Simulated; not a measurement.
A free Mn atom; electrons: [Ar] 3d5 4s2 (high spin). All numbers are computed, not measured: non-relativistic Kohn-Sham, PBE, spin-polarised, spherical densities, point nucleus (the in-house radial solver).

Wanted: the radial spin density.

The curve integrates to 5 unpaired electrons, held by 3d (+5). Its largest value, 4.14 electrons/bohr, lies near r = 0.75 bohr. Regions of the opposite sign hold 0.046 electrons in all, from the polarisation of filled shells. At the nucleus the spin density is 0.0526 bohr⁻³.

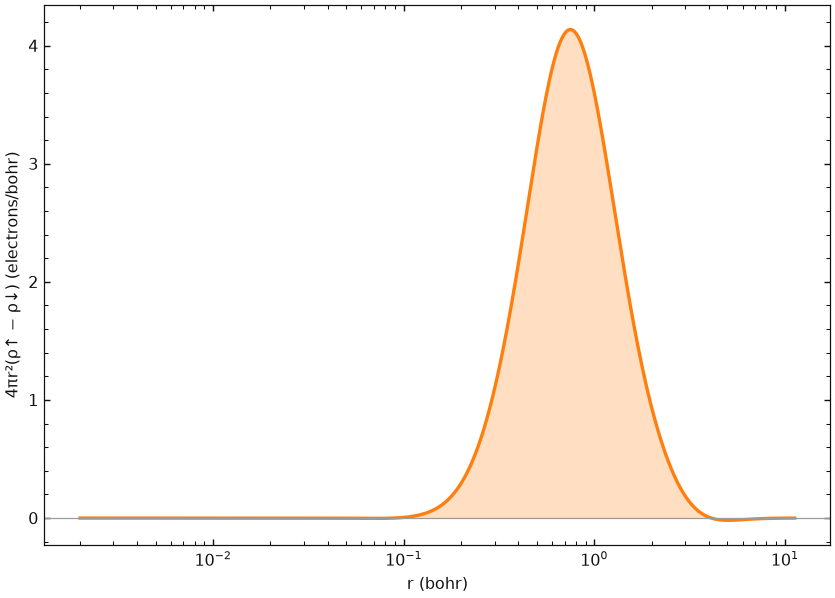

The run behind this took 0.25 s of wall time on one thread (processor not recorded).
